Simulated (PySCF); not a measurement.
```xyz
22

Si   -2.3131    0.0118    0.6184
C    -1.0626    0.4406   -0.7646
C    -0.2835   -0.7712   -1.2750
C     0.6478   -1.4060   -0.2428
C     1.8338   -0.5120    0.1213
C     1.5230    0.5466    1.1866
O     0.2874    1.2153    1.0762
C    -0.1436    1.5355   -0.2306
H    -3.2464   -0.9656    0.0408
H    -1.7253   -0.5727    1.8190
H    -3.0342    1.2365    0.9651
H    -1.6127    0.8535   -1.6182
H     0.3139   -0.4783   -2.1464
H    -0.9987   -1.5265   -1.6116
H     0.0880   -1.6584    0.6583
H     1.0357   -2.3371   -0.6646
H     2.2060   -0.0307   -0.7865
H     2.6483   -1.1233    0.5167
H     2.3408    1.2870    1.1880
H     1.4879    0.0785    2.1752
H     0.7075    1.7282   -0.8956
H    -0.7103    2.4676   -0.1308
```

Geometry: GFN2-xTB.

These are results of KT2/pcSseg-1, SCF density, in a dimethylsulfoxide solvent model, non-relativistic (PySCF), not measurements.

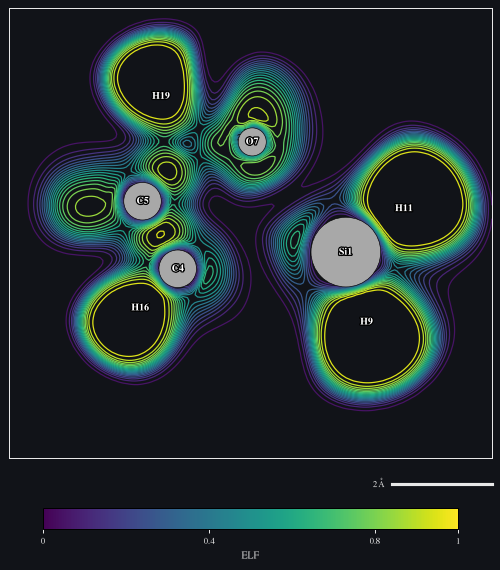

C6H14OSi. Electron localisation function on the plane of atoms C5, C4 and H16. Grey discs cover the atomic cores.

### What do the fields say about this system?

- The section cuts through Si, C, O and H sites.
- C–C (1.53 Å): the ELF peaks at about 0.95 between the atoms (a shared electron pair).
- C–H (1.09 Å): the ELF climbs to about 1 towards the hydrogen, as it does in any bond to H: a covalent bond by its length.
- Si–H (1.47 Å): the ELF climbs to about 1 towards the hydrogen.
- The ELF also peaks beside O7, away from the bonds: lone-pair regions.

Time and hardware: the KT2/pcSseg-1 NMR shielding run behind this (22 atoms in its input) needed 43 s of wall time on one thread of AMD EPYC 7B13, with a peak memory of 0.98 GiB. The host was shared, so the time is rough.
